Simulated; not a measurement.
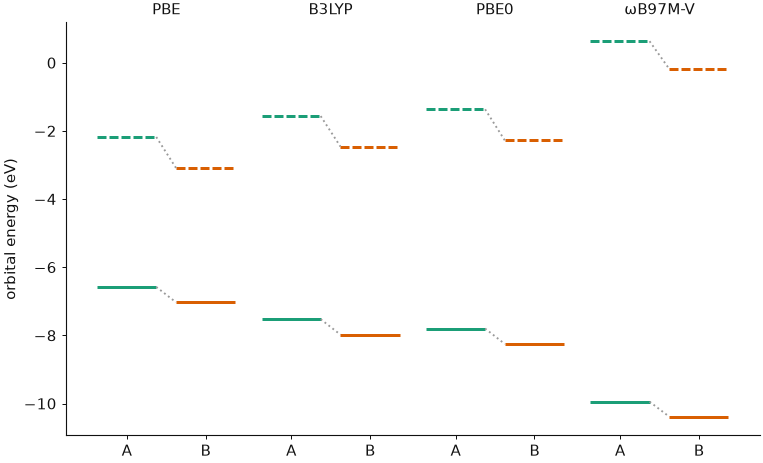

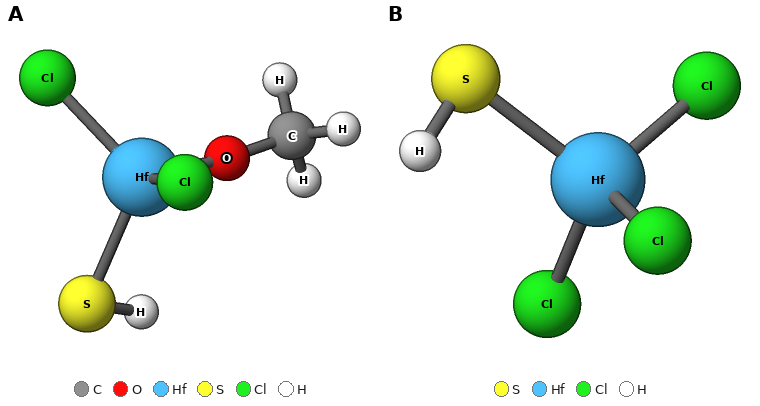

One change: A, CH₄Cl₂HfOS (SMILES C[O][Hf]([SH])([Cl])[Cl]), becomes B, HfHSCl₃ (SMILES [SH][Hf]([Cl])([Cl])[Cl]). CH₃O (bound through O) on Hf is replaced by Cl. HOMO (solid) and LUMO (dashed) computed in def2-TZVPP at PBE0-D4/def2-TZVP geometries, both minima by their frequencies, gas phase. Empty levels above zero depend strongly on the basis.

Q: What does the change do to HOMO and LUMO?

A: PBE: the HOMO falls by 0.45 eV, the LUMO falls by 0.91 eV, and the separation goes from 4.40 to 3.94 eV. B3LYP: the HOMO falls by 0.45 eV, the LUMO falls by 0.89 eV, and the separation goes from 5.96 to 5.52 eV. PBE0: the HOMO falls by 0.45 eV, the LUMO falls by 0.91 eV, and the separation goes from 6.43 to 5.97 eV. ωB97M-V: the HOMO falls by 0.44 eV, the LUMO falls by 0.82 eV, and the separation goes from 10.58 to 10.20 eV.

Q: Do the functionals agree on the effect?

A: They agree on the direction for both levels; the HOMO shift lies between −0.45 and −0.44 eV and the LUMO shift between −0.91 and −0.82 eV, while the separations themselves differ by up to 6.3 eV between functionals.

Known limits of this run: core potentials past krypton; spin-orbit coupling is left out, and with Hf it can shift these values; one conformer of each flexible molecule.
